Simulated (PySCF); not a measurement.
## Geometry relaxation, with input and output: CH8OSi2

The run: geometry relaxation of CH8OSi2, SMILES C[SiH2]O[SiH3]. Method and program: PBE0-D3(BJ)/def2-SVPD geometry optimisation, gas phase (PySCF 2.14.0).

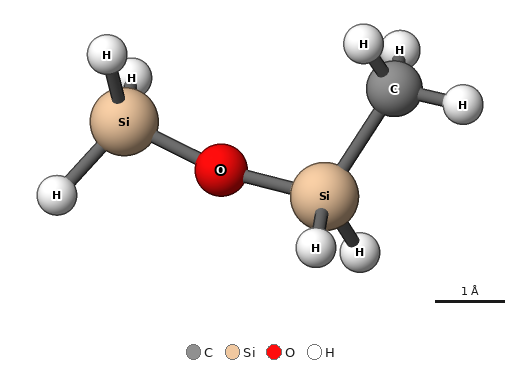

**Figure 1.** The structure as given in the input (ball-and-stick view, seen at a tilt).

The input:
```
{"job": {"xc": "PBE0", "basis": "def2-SVPD", "d3": "d3bj", "grid": 2, "kind": "geom"}, "charge": 0, "multiplicity": 1}
C      1.959289    -0.020997    -0.013589
Si     0.432945    -1.022890     0.496687
O     -0.914508    -0.233558     0.058836
Si    -2.034675     0.839457    -0.393586
H      1.945282     0.973674     0.424883
H      2.013575     0.099839    -1.092501
H      2.873956    -0.509608     0.308317
H      0.367961    -2.306467    -0.203597
H      0.354016    -1.172221     1.951268
H     -3.298027     0.332887     0.136858
H     -2.019585     0.882443    -1.855159
H     -1.680230     2.137444     0.181583
```

The first line tells a small driver script what to run in PySCF; the rest is the geometry in Å.

Run on 1 CPU thread, shared host.

Launched with:
```bash
OMP_NUM_THREADS=1 python <driver script> task.json out
```

Output:
```
step   0  E = -696.56193200  max force = 0.020917
step   1  E = -696.56760802  max force = 0.003030
step   2  E = -696.56788703  max force = 0.001534
step   3  E = -696.56791581  max force = 0.001235
step   4  E = -696.56797776  max force = 0.001424
step   5  E = -696.56810085  max force = 0.003189
step   6  E = -696.56821038  max force = 0.007288
step   7  E = -696.56844595  max force = 0.004382
step   8  E = -696.56865804  max force = 0.003136
step   9  E = -696.56879329  max force = 0.000976
step  10  E = -696.56884149  max force = 0.000255
step  11  E = -696.56884958  max force = 0.000146
optimisation converged
```

Trajectory as extended XYZ (Å, eV, eV/Å), 12 frames, from step=0 to step=11:
```
12
Properties=species:S:1:pos:R:3:forces:R:3 step=0 energy=-18954.41562
C     1.9593   -0.0210   -0.0136   -0.6051  -0.4885   0.2337
Si    0.4330   -1.0229    0.4967    1.0756   0.4544  -0.2259
O    -0.9145   -0.2336    0.0588   -0.0449  -0.2549   0.0437
Si   -2.0347    0.8395   -0.3936   -0.1762   0.1379  -0.0643
H     1.9453    0.9737    0.4249   -0.0736   0.3880   0.2534
H     2.0136    0.0998   -1.0925   -0.0472  -0.0148  -0.4686
H     2.8740   -0.5096    0.3083    0.4313  -0.2559   0.1670
H     0.3680   -2.3065   -0.2036    0.1967  -0.5989  -0.1277
H     0.3540   -1.1722    1.9513    0.1722  -0.2219   0.5624
H    -3.2980    0.3329    0.1369   -0.6844   0.0366   0.0880
H    -2.0196    0.8824   -1.8552   -0.2014   0.1935  -0.6018
H    -1.6802    2.1374    0.1816   -0.0431   0.6245   0.1402
12
Properties=species:S:1:pos:R:3:forces:R:3 step=1 energy=-18954.57007
C     1.9703   -0.0717    0.0122   -0.0305   0.1558  -0.0637
Si    0.4291   -1.0076    0.5055    0.1489  -0.1144   0.0577
O    -0.9482   -0.1967    0.0571   -0.0226  -0.0349   0.0063
Si   -2.0919    0.9032   -0.4101   -0.0024   0.0435  -0.0166
H     1.9843    0.9328    0.4635   -0.0010  -0.0239  -0.0107
H     2.0325    0.0477   -1.0806   -0.0150  -0.0042   0.0236
H     2.8791   -0.5978    0.3432   -0.0650  -0.0559   0.0242
H     0.4363   -2.3580   -0.1409   -0.0904   0.0819  -0.0320
H     0.4188   -1.2183    1.9878   -0.0730   0.0759  -0.0470
H    -3.4366    0.4795    0.0833    0.0705  -0.0374   0.0184
H    -2.1393    0.9987   -1.9012    0.0497  -0.0341   0.0393
H    -1.7763    2.2541    0.1484    0.0307  -0.0522   0.0004
12
Properties=species:S:1:pos:R:3:forces:R:3 step=2 energy=-18954.57766
C     1.9569   -0.0606    0.0072    0.0072   0.0524  -0.0191
Si    0.4311   -1.0125    0.5083    0.0522  -0.0279   0.0163
O    -0.9440   -0.2051    0.0611   -0.0789  -0.0287   0.0024
Si   -2.0770    0.8997   -0.4081    0.0237   0.0103  -0.0049
H     1.9685    0.9421    0.4607   -0.0038  -0.0182   0.0073
H     2.0131    0.0591   -1.0852   -0.0078  -0.0123   0.0080
H     2.8628   -0.5912    0.3375    0.0028  -0.0159   0.0029
H     0.4150   -2.3545   -0.1475   -0.0062   0.0127  -0.0184
H     0.4027   -1.2108    1.9889   -0.0026   0.0262   0.0023
H    -3.4158    0.4712    0.0894    0.0033  -0.0038   0.0065
H    -2.1092    0.9855   -1.8979    0.0070   0.0020  -0.0016
H    -1.7462    2.2430    0.1541    0.0031   0.0032  -0.0019
12
Properties=species:S:1:pos:R:3:forces:R:3 step=3 energy=-18954.57845
C     1.9527   -0.0574    0.0055    0.0090   0.0076  -0.0021
Si    0.4314   -1.0150    0.5096    0.0251   0.0034   0.0021
O    -0.9473   -0.2119    0.0640   -0.0635  -0.0418   0.0117
Si   -2.0731    0.8985   -0.4072    0.0233   0.0143  -0.0071
H     1.9624    0.9435    0.4618    0.0005  -0.0043   0.0064
H     2.0046    0.0621   -1.0867   -0.0020  -0.0033  -0.0006
H     2.8594   -0.5886    0.3333    0.0019  -0.0018  -0.0039
H     0.4139   -2.3548   -0.1500    0.0056   0.0016  -0.0064
H     0.4036   -1.2082    1.9906    0.0045   0.0101   0.0032
H    -3.4135    0.4747    0.0896   -0.0022   0.0026   0.0019
H    -2.1003    0.9830   -1.8972   -0.0008   0.0059  -0.0024
H    -1.7357    2.2401    0.1551   -0.0015   0.0055  -0.0028
12
Properties=species:S:1:pos:R:3:forces:R:3 step=4 energy=-18954.58013
C     1.9393   -0.0493    0.0004   -0.0017  -0.0689   0.0258
Si    0.4309   -1.0233    0.5137   -0.0199   0.0721  -0.0306
O    -0.9608   -0.2357    0.0740   -0.0251  -0.0732   0.0325
Si   -2.0620    0.8950   -0.4046    0.0193   0.0309  -0.0143
H     1.9443    0.9473    0.4642    0.0089   0.0202  -0.0004
H     1.9794    0.0717   -1.0916    0.0079   0.0167  -0.0129
H     2.8508   -0.5789    0.3190    0.0018   0.0186  -0.0118
H     0.4175   -2.3592   -0.1524    0.0207  -0.0175   0.0180
H     0.4101   -1.2052    1.9959    0.0118  -0.0212   0.0028
H    -3.4108    0.4928    0.0867   -0.0077   0.0092  -0.0046
H    -2.0765    0.9791   -1.8949   -0.0106   0.0080  -0.0021
H    -1.7040    2.2315    0.1580   -0.0054   0.0051  -0.0023
12
Properties=species:S:1:pos:R:3:forces:R:3 step=5 energy=-18954.58348
C     1.9055   -0.0316   -0.0113   -0.0164  -0.1640   0.0589
Si    0.4269   -1.0418    0.5228   -0.0766   0.1635  -0.0745
O    -0.9941   -0.2919    0.0976    0.0310  -0.1237   0.0603
Si   -2.0346    0.8873   -0.3986    0.0065   0.0643  -0.0301
H     1.9010    0.9576    0.4661    0.0179   0.0505  -0.0124
H     1.9205    0.0954   -1.1026    0.0186   0.0440  -0.0254
H     2.8299   -0.5526    0.2855    0.0002   0.0438  -0.0193
H     0.4307   -2.3730   -0.1505    0.0386  -0.0424   0.0513
H     0.4253   -1.2054    2.0066    0.0204  -0.0645   0.0034
H    -3.4045    0.5411    0.0759   -0.0111   0.0168  -0.0118
H    -2.0211    0.9715   -1.8891   -0.0209   0.0091  -0.0013
H    -1.6275    2.2094    0.1662   -0.0082   0.0026   0.0009
12
Properties=species:S:1:pos:R:3:forces:R:3 step=6 energy=-18954.58646
C     1.7638    0.0367   -0.0538   -0.0370  -0.3748   0.1189
Si    0.3992   -1.0945    0.5489   -0.1994   0.2546  -0.1147
O    -1.1148   -0.4870    0.1782    0.1914  -0.1950   0.1246
Si   -1.9131    0.8488   -0.3721   -0.0943   0.1894  -0.1180
H     1.7301    1.0028    0.4635    0.0258   0.1238  -0.0422
H     1.6939    0.1820   -1.1393    0.0361   0.1112  -0.0585
H     2.7327   -0.4428    0.1661   -0.0138   0.0979  -0.0309
H     0.4701   -2.4155   -0.1354    0.1031  -0.0976   0.1184
H     0.4611   -1.2058    2.0347    0.0623  -0.1619   0.0107
H    -3.3418    0.7173    0.0274   -0.0135   0.0470  -0.0240
H    -1.7947    0.9270   -1.8593   -0.0412   0.0174  -0.0057
H    -1.3284    2.0969    0.2095   -0.0195  -0.0120   0.0213
12
Properties=species:S:1:pos:R:3:forces:R:3 step=7 energy=-18954.59287
C     1.8216    0.0071   -0.0369   -0.0201  -0.2253   0.0773
Si    0.4115   -1.0776    0.5407   -0.1344   0.2161  -0.1029
O    -1.0670   -0.4114    0.1470    0.0893  -0.1522   0.0735
Si   -1.9667    0.8682   -0.3854   -0.0061   0.0953  -0.0471
H     1.7980    0.9852    0.4611    0.0173   0.0722  -0.0240
H     1.7871    0.1484   -1.1258    0.0207   0.0629  -0.0308
H     2.7761   -0.4840    0.2133   -0.0022   0.0609  -0.0194
H     0.4651   -2.4070   -0.1321    0.0491  -0.0551   0.0769
H     0.4543   -1.2181    2.0259    0.0272  -0.0967   0.0008
H    -3.3774    0.6541    0.0435   -0.0078   0.0191  -0.0149
H    -1.8925    0.9532   -1.8748   -0.0242   0.0060   0.0026
H    -1.4520    2.1477    0.1919   -0.0090  -0.0031   0.0079
12
Properties=species:S:1:pos:R:3:forces:R:3 step=8 energy=-18954.59864
C     1.7916    0.0180   -0.0446   -0.0064  -0.1505   0.0522
Si    0.4041   -1.0883    0.5460   -0.1086   0.1613  -0.0783
O    -1.0890   -0.4469    0.1603    0.0635  -0.1074   0.0507
Si   -1.9439    0.8633   -0.3828    0.0134   0.0595  -0.0239
H     1.7602    0.9971    0.4528    0.0072   0.0469  -0.0181
H     1.7452    0.1651   -1.1328    0.0106   0.0398  -0.0187
H     2.7578   -0.4550    0.1929   -0.0010   0.0426  -0.0116
H     0.4825   -2.4229   -0.1151    0.0283  -0.0339   0.0514
H     0.4633   -1.2335    2.0305    0.0167  -0.0648  -0.0023
H    -3.3657    0.6938    0.0281   -0.0033   0.0087  -0.0101
H    -1.8515    0.9504   -1.8711   -0.0140   0.0009   0.0039
H    -1.3966    2.1248    0.2043   -0.0064  -0.0030   0.0048
12
Properties=species:S:1:pos:R:3:forces:R:3 step=9 energy=-18954.60232
C     1.6886    0.0577   -0.0712    0.0122   0.0038  -0.0011
Si    0.3768   -1.1158    0.5598   -0.0172  -0.0502   0.0212
O    -1.1603   -0.5583    0.2046    0.0276   0.0418  -0.0034
Si   -1.8575    0.8401   -0.3684   -0.0303   0.0043  -0.0106
H     1.6305    1.0364    0.4280   -0.0053  -0.0031  -0.0053
H     1.5993    0.2172   -1.1563   -0.0010  -0.0054  -0.0003
H     2.6879   -0.3604    0.1247   -0.0011   0.0027   0.0042
H     0.5216   -2.4592   -0.0730    0.0046   0.0043  -0.0129
H     0.4823   -1.2670    2.0416    0.0101   0.0084   0.0019
H    -3.3046    0.8127   -0.0195    0.0016   0.0000   0.0010
H    -1.6974    0.9249   -1.8510    0.0045  -0.0023  -0.0005
H    -1.2091    2.0376    0.2490   -0.0056  -0.0044   0.0059
12
Properties=species:S:1:pos:R:3:forces:R:3 step=10 energy=-18954.60363
C     1.7403    0.0353   -0.0574    0.0064   0.0015  -0.0006
Si    0.3894   -1.1036    0.5535   -0.0066   0.0118  -0.0080
O    -1.1238   -0.5021    0.1818   -0.0013  -0.0131   0.0083
Si   -1.9025    0.8551   -0.3776    0.0129  -0.0004   0.0070
H     1.6917    1.0186    0.4337   -0.0053   0.0015  -0.0020
H     1.6755    0.1885   -1.1450   -0.0012  -0.0046  -0.0004
H     2.7263   -0.4021    0.1622    0.0000   0.0030   0.0032
H     0.5086   -2.4468   -0.0855   -0.0069   0.0015  -0.0041
H     0.4750   -1.2613    2.0360   -0.0005   0.0015   0.0000
H    -3.3397    0.7561   -0.0003   -0.0007  -0.0037  -0.0027
H    -1.7757    0.9437   -1.8629    0.0020   0.0001  -0.0006
H    -1.3070    2.0844    0.2298    0.0013   0.0009  -0.0002
12
Properties=species:S:1:pos:R:3:forces:R:3 step=11 energy=-18954.60386
C     1.7275    0.0408   -0.0610    0.0041  -0.0005  -0.0006
Si    0.3865   -1.1070    0.5553   -0.0038  -0.0002  -0.0027
O    -1.1324   -0.5159    0.1881   -0.0006  -0.0020   0.0075
Si   -1.8913    0.8516   -0.3750    0.0041   0.0021   0.0007
H     1.6747    1.0236    0.4305   -0.0042   0.0014  -0.0029
H     1.6568    0.1936   -1.1483    0.0003  -0.0036  -0.0003
H     2.7173   -0.3904    0.1541    0.0002   0.0033   0.0031
H     0.5114   -2.4499   -0.0834   -0.0033   0.0014  -0.0028
H     0.4773   -1.2627    2.0377    0.0024   0.0004  -0.0008
H    -3.3316    0.7692   -0.0062   -0.0001  -0.0026  -0.0024
H    -1.7541    0.9398   -1.8595    0.0012   0.0006   0.0001
H    -1.2839    2.0733    0.2360   -0.0003  -0.0003   0.0011
```

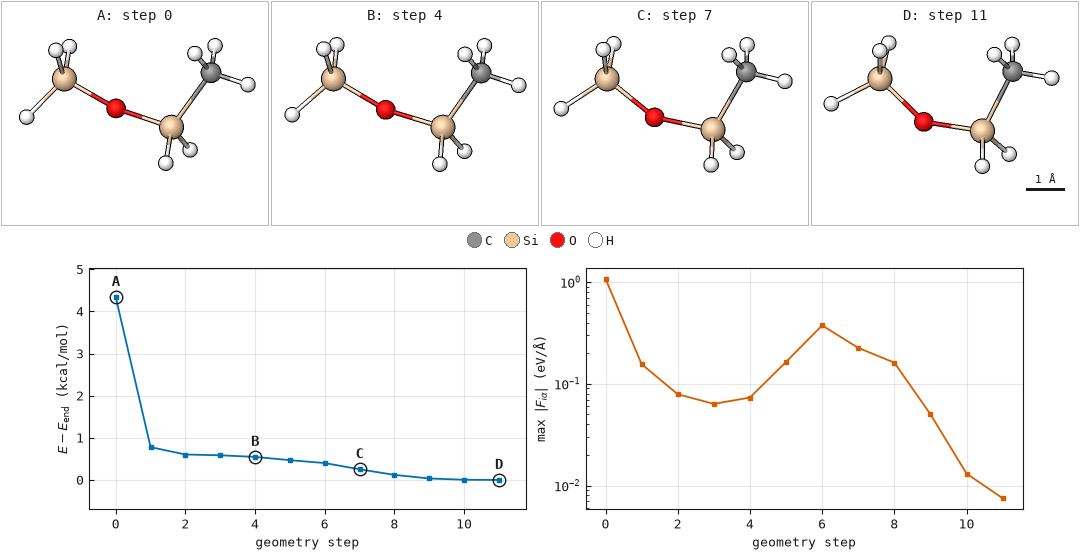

**Figure 2.** Frames of the relaxation (ball-and-stick view, seen at a tilt) above the curves, on which the letters mark them (steps are counted from 0).

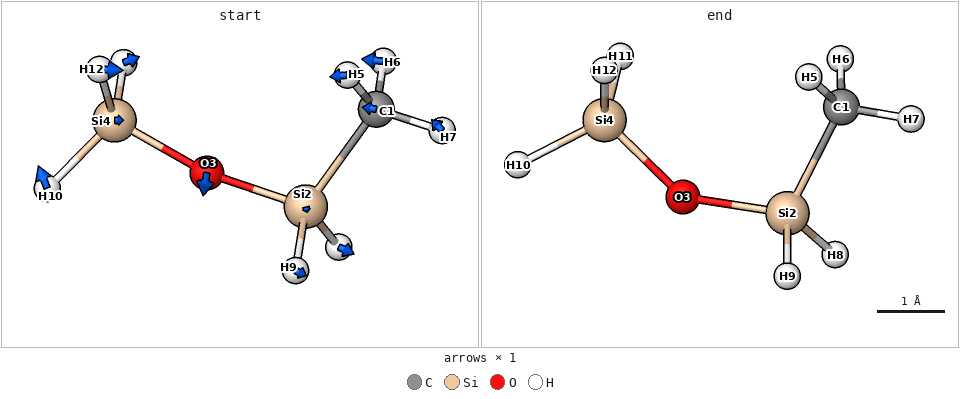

**Figure 3.** Before (left) and after (right) the relaxation, at one scale (ball-and-stick view, seen at a tilt). The blue arrows give the displacements, at true length. After 11 geometry steps the energy has fallen by 4.34 kcal/mol. Largest force component: 1.1 eV/Å at the start, 0.0075 eV/Å at the end. The largest moves after the best rigid fit, 0.39 Å, are those of O3, H10 and H12. Largest moves by element: H 0.39 Å, O 0.39 Å, C 0.23 Å, Si 0.15 Å. Among the contacts that change: Si2–O3 1.622 → 1.671 Å, O3–Si4 1.616 → 1.662 Å, Si2–H8 1.464 → 1.492 Å, C1–Si2 1.896 → 1.870 Å. Among the angles that change: Si2–O3–Si4 167.1° → 141.3°, H8–Si2–H9 112.5° → 109.0°, O3–Si4–H11 107.0° → 110.1°. (Atoms are counted from 1 in the order of the input.)

Summary:

| quantity | value |
| --- | --- |
| outcome | converged |
| total energy | −696.568850 hartree |
| dipole moment | 1.22 D |
| point group | C1 |
| wall time | 3.4 min |
| peak memory | 0.7 GiB |

Hardware used: one thread of Arm Neoverse N1. The machine was shared with other jobs.
